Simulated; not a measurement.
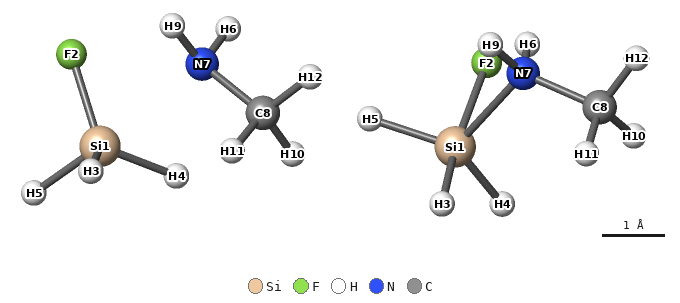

Two geometries of CH$_{8}$FNSi (started from a transition state, displaced along its imaginary mode), drawn at one scale. One is the start of a relaxation, the other its converged end. Style: ball-and-stick. Shown from a free direction.

All numbers below come from RKS PBE0-D4/def2-TZVP. Settings: force threshold 0.005 eV/Å; at most 200 steps.

Which geometry has the lower energy?

The left one is the relaxed one. The energy falls by 1.618 eV in 26 accepted moves (28 points after the start). The largest force component goes from 10 to 0.0014 eV/Å. The line search rejected the trial steps at points 5, 9 of the run, counted from 0. The largest move after the best rigid fit is that of F2, 1.40 Å. By element the largest moves are F 1.40 Å, H 1.39 Å, N 0.36 Å, Si 0.29 Å, C 0.13 Å. Among the contacts that change: Si1–H6 2.066 → 2.864 Å, Si1–N7 1.922 → 2.399 Å, Si1–F2 1.890 → 1.618 Å, H6–N7 0.869 → 1.013 Å. Among the angles between lasting bonds that change: F2–Si1–H3 166.0° → 116.4°, F2–Si1–H4 87.4° → 116.4°, H4–Si1–H5 127.6° → 103.7°. Cost: 58 s on 4 threads of Arm Neoverse V2, with other jobs on the host.
